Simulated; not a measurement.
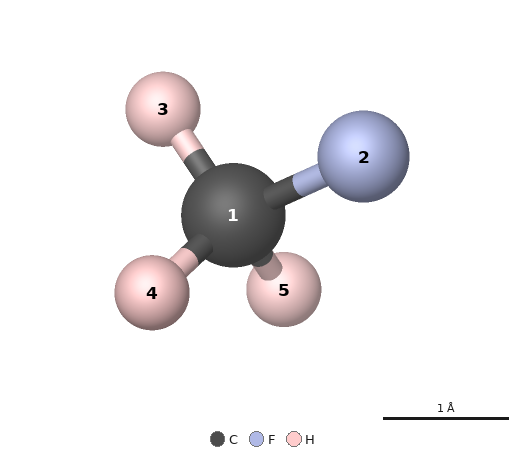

The view is orthographic, and the bar gives the scale. The geometry was computed by an optimisation with PBE0-D4/def2-TZVP. No frequency run is at hand to confirm it as a minimum.

Reconstruct the coordinates (Å) as seen: x to the right, y up, z towards the viewer, origin at the mean of the atomic positions.

```xyz
5
CH3F
C   -0.05  -0.02  -0.03
F    0.99   0.45   0.73
H   -0.61   0.83  -0.43
H   -0.70  -0.64   0.59
H    0.36  -0.61  -0.86
```

The PBE0-D4/def2-TZVP relaxation behind this (5 atoms in its input) took 3.7 s (wall time) on 2 threads (processor not recorded). The program was a development build.
